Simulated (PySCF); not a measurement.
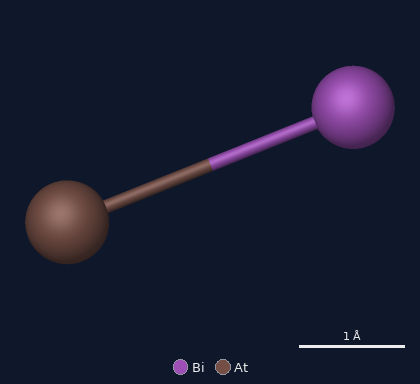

A diatomic species, drawn at its BLYP/cc-pVDZ(-PP) (UKS) bond length. State: neutral, triplet. Singly occupied orbitals: π↑↑. Program: PySCF 2.14.0; Bi cc-pVDZ-PP with ECP60, At cc-pVDZ-PP with ECP60; scalar-relativistic core potentials.

Give the equilibrium distance, the harmonic wavenumber and the dissociation energy to ground-configuration atoms with B2PLYP/cc-pVDZ(-PP) (UKS); BLYP/cc-pVDZ(-PP) (UKS); CCSD(T)/cc-pVDZ(-PP) (UHF); CCSD/cc-pVDZ(-PP) (UHF); HF/cc-pVDZ(-PP) (UHF); LC-wPBE/cc-pVDZ(-PP) (UKS); MP2/cc-pVDZ(-PP) (UHF); PBE/cc-pVDZ(-PP) (UKS); SCS-MP2/cc-pVDZ(-PP) (UHF); r2SCAN/cc-pVDZ(-PP) (UKS).

The species is BiAt.

```
                     level  r_e (Å)  ω_e (cm⁻¹)  D_e (eV)
 B2PLYP/cc-pVDZ(-PP) (UKS)    2.906         145      1.91
   BLYP/cc-pVDZ(-PP) (UKS)    2.940         137      2.23
CCSD(T)/cc-pVDZ(-PP) (UHF)    2.932         140      1.54
   CCSD/cc-pVDZ(-PP) (UHF)    2.930         140      1.46
     HF/cc-pVDZ(-PP) (UHF)    2.939         133      0.69
LC-wPBE/cc-pVDZ(-PP) (UKS)    2.854         155      1.70
    MP2/cc-pVDZ(-PP) (UHF)    2.900         155      1.56
    PBE/cc-pVDZ(-PP) (UKS)    2.901         143      2.30
SCS-MP2/cc-pVDZ(-PP) (UHF)    2.910         155      1.48
 r2SCAN/cc-pVDZ(-PP) (UKS)    2.891         146      2.07
```
